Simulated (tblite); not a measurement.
# Run report: C$_{3}$H$_{5}$F$_{2}$PSi, geometry relaxation

System: C$_{3}$H$_{5}$F$_{2}$PSi, SMILES FC1=C([Si@H](F)P)C1.
Method: GFN2-xTB geometry optimisation, gas phase (tblite 0.8.0).

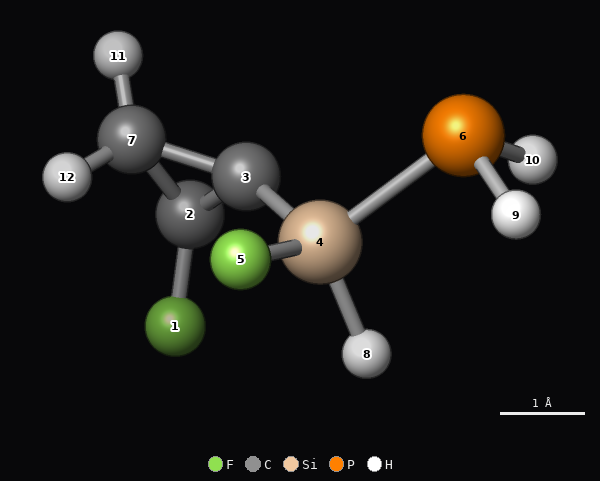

**Figure 1.** The starting structure (ball-and-stick view, seen at a tilt; atoms are numbered from 1 in the order of the input).

**Input file**
```
{"job": {"xc": "GFN2-xTB", "basis": "xTB", "kind": "relax"}, "charge": 0, "multiplicity": 1}
F     -2.231000    -1.221900     0.766000
C     -1.867800    -0.647700    -0.400500
C     -0.664500    -0.074600    -0.488600
Si     0.711000     0.004000     0.582100
F      0.658300     1.348700     1.453600
P      2.569400     0.016300    -0.612200
C     -1.820300     0.759900    -0.713900
H      0.794300    -1.155800     1.519700
H      3.477000    -0.129600     0.473900
H      2.566600    -1.354800    -0.949900
H     -2.058200     1.023600    -1.730600
H     -2.133600     1.431200     0.074500
```

The first line tells a small driver script what to run in tblite; the rest is the geometry in Å.

Run as:
```bash
OMP_NUM_THREADS=1 python <driver script> task.json out
```

**What the program printed**
```
step      E/eV     max force
  0    -614.41942    4.178
  1    -614.80185    1.899
  2    -615.04598    1.450
  3    -615.27622    1.296
  4    -615.38304    1.152
  5    -615.49328    0.882
  6    -615.58497    0.734
  7    -615.64126    0.743
  8    -615.71522    0.697
  9    -615.76972    0.821
 10    -615.80840    0.667
 11    -615.83863    0.505
 12    -615.85886    0.415
 13    -615.87499    0.414
 14    -615.89438    0.378
 15    -615.91134    0.372
 16    -615.92818    0.424
 17    -615.94767    0.518
 18    -615.96655    0.414
 19    -615.98015    0.311
 20    -615.99071    0.313
 21    -616.00058    0.298
 22    -616.01101    0.375
 23    -616.01963    0.276
 24    -616.02481    0.155
 25    -616.02785    0.187
 26    -616.03065    0.193
 27    -616.03393    0.180
 28    -616.03679    0.125
 29    -616.03903    0.151
 30    -616.04153    0.197
 31    -616.04574    0.285
 32    -616.05121    0.281
 33    -616.05579    0.167
 34    -616.05955    0.274
 35    -616.06314    0.178
 36    -616.06766    0.245
 37    -616.07327    0.176
 38    -616.07724    0.150
 39    -616.07973    0.200
 40    -616.08208    0.193
 41    -616.08577    0.246
 42    -616.09232    0.184
 43    -616.09485    0.110
 44    -616.09568    0.064
 45    -616.09616    0.069
 46    -616.09665    0.078
 47    -616.09710    0.059
 48    -616.09737    0.038
 49    -616.09749    0.022
 50    -616.09754    0.019
 51    -616.09759    0.017
 52    -616.09763    0.019
 53    -616.09768    0.018
 54    -616.09773    0.021
 55    -616.09780    0.020
 56    -616.09786    0.020
 57    -616.09792    0.022
 58    -616.09799    0.026
 59    -616.09805    0.026
 60    -616.09813    0.023
 61    -616.09822    0.032
 62    -616.09832    0.028
 63    -616.09840    0.019
 64    -616.09845    0.020
 65    -616.09851    0.023
 66    -616.09859    0.030
 67    -616.09870    0.028
 68    -616.09883    0.032
 69    -616.09895    0.030
 70    -616.09904    0.027
 71    -616.09910    0.020
 72    -616.09915    0.016
 73    -616.09918    0.012
 74    -616.09920    0.014
 75    -616.09923    0.014
 76    -616.09926    0.019
 77    -616.09933    0.026
 78    -616.09945    0.032
 79    -616.09964    0.041
 80    -616.09984    0.049
 81    -616.10002    0.049
 82    -616.10019    0.040
 83    -616.10033    0.028
 84    -616.10043    0.040
 85    -616.10050    0.025
 86    -616.10055    0.019
 87    -616.10060    0.019
 88    -616.10065    0.024
 89    -616.10076    0.025
 90    -616.10088    0.022
 91    -616.10098    0.016
 92    -616.10103    0.043
 93    -616.10105    0.020
 94    -616.10110    0.017
 95    -616.10114    0.015
 96    -616.10117    0.012
 97    -616.10118    0.010
 98    -616.10120    0.010
 99    -616.10122    0.011
100    -616.10123    0.008
101    -616.10124    0.008
102    -616.10124    0.005
103    -616.10124    0.004
104    -616.10124    0.004
105    -616.10125    0.005
106    -616.10125    0.007
107    -616.10125    0.007
108    -616.10125    0.005
109    -616.10126    0.004
110    -616.10126    0.004
111    -616.10126    0.006
112    -616.10126    0.007
113    -616.10127    0.007
114    -616.10127    0.005
115    -616.10127    0.005
116    -616.10128    0.005
117    -616.10129    0.008
118    -616.10130    0.012
119    -616.10134    0.017
120    -616.10141    0.024
121    -616.10154    0.037
122    -616.10167    0.052
123    -616.10190    0.046
124    -616.10202    0.051
125    -616.10212    0.028
126    -616.10221    0.033
127    -616.10228    0.040
128    -616.10239    0.038
129    -616.10249    0.027
130    -616.10262    0.033
131    -616.10277    0.029
132    -616.10231    0.107
133    -616.10289    0.024
134    -616.10296    0.016
135    -616.10250    0.122
136    -616.10308    0.015
137    -616.10314    0.019
138    -616.10212    0.167
139    -616.10321    0.017
140    -616.10326    0.018
141    -616.10014    0.234
142    -616.10332    0.014
143    -616.10336    0.012
144    -616.10133    0.187
145    -616.10343    0.007
146    -616.10348    0.006
147    -616.10005    0.231
148    -616.10352    0.005
149    -616.10356    0.005
150    -616.10035    0.226
151    -616.10360    0.004
152    -616.10364    0.004
153    -616.10020    0.233
154    -616.10368    0.005
155    -616.10371    0.005
156    -616.09975    0.246
157    -616.10375    0.007
158    -616.10378    0.007
159    -616.09941    0.252
160    -616.10381    0.008
161    -616.10384    0.009
162    -616.09915    0.254
163    -616.10386    0.011
164    -616.10388    0.012
165    -616.10265    0.142
166    -616.10392    0.015
167    -616.10394    0.017
168    -616.10387    0.054
169    -616.10398    0.019
170    -616.10399    0.022
171    -616.10400    0.024
172    -616.10400    0.027
173    -616.10401    0.028
174    -616.10401    0.032
175    -616.10401    0.030
176    -616.10401    0.033
177    -616.10401    0.033
178    -616.10401    0.038
179    -616.10402    0.039
180    -616.10404    0.047
181    -616.10407    0.056
182    -616.10412    0.060
183    -616.10417    0.055
184    -616.10421    0.044
185    -616.10425    0.043
186    -616.10428    0.036
187    -616.10436    0.030
188    -616.10440    0.024
189    -616.10447    0.022
190    -616.10456    0.025
191    -616.10470    0.034
192    -616.10482    0.058
193    -616.10412    0.126
194    -616.10498    0.037
195    -616.10505    0.032
196    -616.10322    0.192
197    -616.10523    0.023
198    -616.10533    0.026
199    -616.10420    0.142
200    -616.10549    0.029
201    -616.10559    0.027
202    -616.10476    0.128
203    -616.10572    0.024
204    -616.10580    0.023
205    -616.10575    0.078
206    -616.10596    0.021
207    -616.10603    0.025
208    -616.10619    0.065
209    -616.10634    0.032
210    -616.10650    0.021
211    -616.10668    0.025
212    -616.10676    0.034
213    -616.10684    0.018
214    -616.10693    0.016
215    -616.10701    0.019
216    -616.10708    0.023
217    -616.10715    0.027
218    -616.10721    0.037
219    -616.10730    0.022
220    -616.10738    0.019
221    -616.10746    0.022
222    -616.10749    0.015
223    -616.10753    0.017
224    -616.10759    0.013
225    -616.10761    0.013
226    -616.10764    0.015
227    -616.10765    0.017
228    -616.10768    0.012
229    -616.10770    0.013
230    -616.10773    0.013
231    -616.10775    0.013
232    -616.10776    0.012
233    -616.10777    0.009
234    -616.10778    0.005
235    -616.10779    0.005
236    -616.10779    0.004
237    -616.10779    0.004
238    -616.10780    0.003
239    -616.10780    0.004
240    -616.10780    0.004
241    -616.10780    0.003
```

**Trajectory as extended XYZ (Å, eV, eV/Å), 9 of the 12 frames kept, from step=0 to step=241**
```
12
Properties=species:S:1:pos:R:3:forces:R:3 step=0 energy=-614.41942
F    -2.2310   -1.2219    0.7660   -1.2280  -1.0150  -0.7380
C    -1.8678   -0.6477   -0.4005    0.4130  -1.0300   2.1750
C    -0.6645   -0.0746   -0.4886   -0.1840  -0.7100  -1.7060
Si    0.7110    0.0040    0.5821    3.4070  -1.0430   2.1810
F     0.6583    1.3487    1.4536   -0.1280   0.1310   0.0510
P     2.5694    0.0163   -0.6122    1.0400  -0.1930  -0.1450
C    -1.8203    0.7599   -0.7139   -2.1620   1.8440  -1.2180
H     0.7943   -1.1558    1.5197   -0.3080   0.5630  -0.0560
H     3.4770   -0.1296    0.4739   -0.5480  -0.0300  -0.5200
H     2.5666   -1.3548   -0.9499   -0.0390   0.5000   0.2690
H    -2.0582    1.0236   -1.7306   -0.3440   0.3560  -0.1060
H    -2.1336    1.4312    0.0745    0.0810   0.6280  -0.1850
12
Properties=species:S:1:pos:R:3:forces:R:3 step=21 energy=-616.00058
F    -2.8011   -1.5164    0.2916    0.0000   0.0020  -0.0300
C    -1.9880   -0.5411   -0.0556   -0.0490  -0.1800  -0.0260
C    -0.7737   -0.0799   -0.1249   -0.1110   0.2510  -0.1050
Si    0.9137   -0.0312    0.6502   -0.0120  -0.1480   0.0220
F     0.9438    1.3627    1.4638    0.0240  -0.0160   0.0020
P     2.7193    0.0450   -0.6565    0.1880   0.0590  -0.1880
C    -1.9400    0.7732   -0.7054    0.0190   0.1220   0.0240
H     0.9069   -1.0742    1.6621    0.0190  -0.0410   0.1820
H     3.6250   -0.1706    0.3774   -0.1110   0.0690   0.0020
H     2.7476   -1.2942   -1.0127   -0.1440   0.0040   0.0110
H    -2.0919    0.8850   -1.7785    0.2090  -0.1270   0.1700
H    -2.2602    1.6409   -0.1375   -0.0330   0.0050  -0.0640
12
Properties=species:S:1:pos:R:3:forces:R:3 step=65 energy=-616.09851
F    -2.7659   -1.6000    0.0125    0.0050  -0.0020  -0.0040
C    -1.9485   -0.5753   -0.1101   -0.0110  -0.0120   0.0020
C    -0.7987   -0.0284    0.1512    0.0100  -0.0080  -0.0080
Si    0.9087   -0.0308    0.8766   -0.0210   0.0020   0.0100
F     1.0599    1.3692    1.6652    0.0210  -0.0060  -0.0020
P     2.3943    0.0359   -0.7958    0.0030   0.0080  -0.0080
C    -1.8117    0.7609   -0.7122   -0.0010  -0.0050   0.0060
H     1.0299   -1.0329    1.9282    0.0010   0.0130   0.0000
H     3.5061   -0.0325    0.0307   -0.0010  -0.0140   0.0040
H     2.3880   -1.3325   -1.0222   -0.0060   0.0130   0.0070
H    -1.6368    0.8577   -1.7774   -0.0040   0.0040  -0.0030
H    -2.3242    1.6081   -0.2727    0.0020   0.0060  -0.0020
12
Properties=species:S:1:pos:R:3:forces:R:3 step=87 energy=-616.10060
F    -2.7124   -1.6433   -0.0274    0.0010  -0.0050   0.0010
C    -1.9195   -0.5970   -0.1237    0.0060   0.0130  -0.0100
C    -0.7851   -0.0269    0.1562   -0.0050   0.0050   0.0010
Si    0.9140    0.0062    0.8989    0.0050   0.0020  -0.0100
F     1.0636    1.4237    1.6542   -0.0040   0.0010   0.0110
P     2.4120    0.0653   -0.7622    0.0050  -0.0160  -0.0090
C    -1.8067    0.7504   -0.7063   -0.0100   0.0060  -0.0030
H     1.0201   -0.9697    1.9754    0.0180  -0.0040   0.0030
H     3.5095   -0.1879    0.0473   -0.0040  -0.0040   0.0040
H     2.2700   -1.2704   -1.1087   -0.0050   0.0110   0.0120
H    -1.6230    0.8674   -1.7682   -0.0030  -0.0050  -0.0020
H    -2.3413    1.5813   -0.2616   -0.0040  -0.0050   0.0020
12
Properties=species:S:1:pos:R:3:forces:R:3 step=131 energy=-616.10277
F    -2.5359   -1.7515   -0.2711   -0.0100  -0.0090  -0.0020
C    -1.8481   -0.6298   -0.2302   -0.0070   0.0030   0.0090
C    -0.7722    0.0048    0.1300    0.0230   0.0080  -0.0090
Si    0.9266    0.0775    0.8708    0.0000   0.0060   0.0240
F     1.0908    1.5532    1.4996   -0.0020   0.0010  -0.0040
P     2.4489   -0.0627   -0.7633   -0.0050   0.0010  -0.0150
C    -1.8718    0.7882   -0.6245   -0.0190  -0.0050  -0.0220
H     1.0226   -0.7986    2.0321    0.0010  -0.0040  -0.0020
H     3.5117   -0.3315    0.0854    0.0110  -0.0020   0.0060
H     2.2224   -1.4066   -1.0175   -0.0030  -0.0010   0.0010
H    -1.7120    1.0602   -1.6618    0.0050   0.0110   0.0130
H    -2.4818    1.4961   -0.0755    0.0060  -0.0090   0.0000
12
Properties=species:S:1:pos:R:3:forces:R:3 step=153 energy=-616.10020
F    -2.3248   -1.8226   -0.5999    0.0870   0.2140   0.0320
C    -1.7597   -0.6484   -0.3763   -0.0510   0.1480  -0.0280
C    -0.7488    0.0331    0.0808   -0.1530   0.0130  -0.0570
Si    0.9434    0.1573    0.8311    0.0420   0.0390   0.0410
F     1.1336    1.6995    1.2716   -0.0130  -0.0960  -0.0270
P     2.4725   -0.2360   -0.7596   -0.0230  -0.0530   0.0340
C    -1.9500    0.8141   -0.5106    0.0040  -0.1510   0.0130
H     1.0120   -0.5712    2.0964   -0.0030   0.0380  -0.0520
H     3.5136   -0.4692    0.1274    0.0010   0.0080  -0.0030
H     2.1753   -1.5887   -0.8674    0.0020   0.0560   0.0020
H    -1.8438    1.2891   -1.4854   -0.0290  -0.0980   0.1830
H    -2.6221    1.3422    0.1660    0.1360  -0.1190  -0.1370
12
Properties=species:S:1:pos:R:3:forces:R:3 step=175 energy=-616.10401
F    -2.3599   -1.8077   -0.5488   -0.0070   0.0150  -0.0070
C    -1.7752   -0.6437   -0.3543   -0.0050  -0.0010   0.0010
C    -0.7536    0.0273    0.0890    0.0080   0.0270   0.0100
Si    0.9401    0.1431    0.8371   -0.0070   0.0030   0.0170
F     1.1282    1.6735    1.3078   -0.0060  -0.0120  -0.0060
P     2.4638   -0.2109   -0.7622    0.0190  -0.0160  -0.0080
C    -1.9369    0.8096   -0.5283   -0.0030  -0.0170  -0.0070
H     1.0140   -0.6086    2.0848   -0.0020   0.0060  -0.0040
H     3.5135   -0.4381    0.1153    0.0060   0.0090   0.0030
H     2.1862   -1.5638   -0.8821   -0.0080   0.0040  -0.0070
H    -1.8210    1.2530   -1.5107   -0.0040  -0.0070   0.0100
H    -2.5981    1.3656    0.1264    0.0080  -0.0110  -0.0030
12
Properties=species:S:1:pos:R:3:forces:R:3 step=219 energy=-616.10730
F    -2.0280   -1.7532   -1.1103    0.0060   0.0130   0.0040
C    -1.6303   -0.6081   -0.5963   -0.0160  -0.0050   0.0060
C    -0.7123    0.0834    0.0127   -0.0100   0.0100  -0.0120
Si    0.9779    0.2753    0.7531    0.0100  -0.0020  -0.0190
F     1.2186    1.8603    0.9166    0.0030   0.0040   0.0090
P     2.5041   -0.4528   -0.7116    0.0010  -0.0060   0.0120
C    -2.0533    0.7759   -0.3251   -0.0010  -0.0010   0.0020
H     1.0086   -0.2156    2.1264   -0.0040   0.0040   0.0080
H     3.4898   -0.6823    0.2373   -0.0050   0.0040  -0.0050
H     2.0666   -1.7670   -0.6732    0.0020  -0.0030  -0.0060
H    -2.0850    1.5005   -1.1302    0.0100  -0.0070   0.0060
H    -2.7555    0.9830    0.4745    0.0030  -0.0120  -0.0060
12
Properties=species:S:1:pos:R:3:forces:R:3 step=241 energy=-616.10780
F    -1.9538   -1.6969   -1.2643    0.0020   0.0010   0.0010
C    -1.5999   -0.5814   -0.6620   -0.0020  -0.0010   0.0010
C    -0.7027    0.1028   -0.0148    0.0000   0.0000   0.0000
Si    0.9883    0.3074    0.7215    0.0000  -0.0010  -0.0020
F     1.2576    1.8941    0.8118   -0.0010  -0.0010   0.0000
P     2.5087   -0.5178   -0.6956    0.0010   0.0000   0.0010
C    -2.0834    0.7515   -0.2659    0.0010   0.0000   0.0000
H     0.9998   -0.1102    2.1199    0.0000   0.0000  -0.0020
H     3.4829   -0.7200    0.2707    0.0000  -0.0010  -0.0010
H     2.0484   -1.8215   -0.6029    0.0000   0.0020   0.0020
H    -2.1672    1.5391   -1.0050    0.0000   0.0000   0.0020
H    -2.7775    0.8522    0.5605    0.0010   0.0000  -0.0020
```

**Results in brief**

- outcome: converged
- total energy: −616.1078 eV
- hardware: 1 CPU thread, shared host
- wall time: 1.4 s
- peak memory: 0.17 GiB

Hardware: one thread of Arm Neoverse V1. The machine was shared with other jobs.
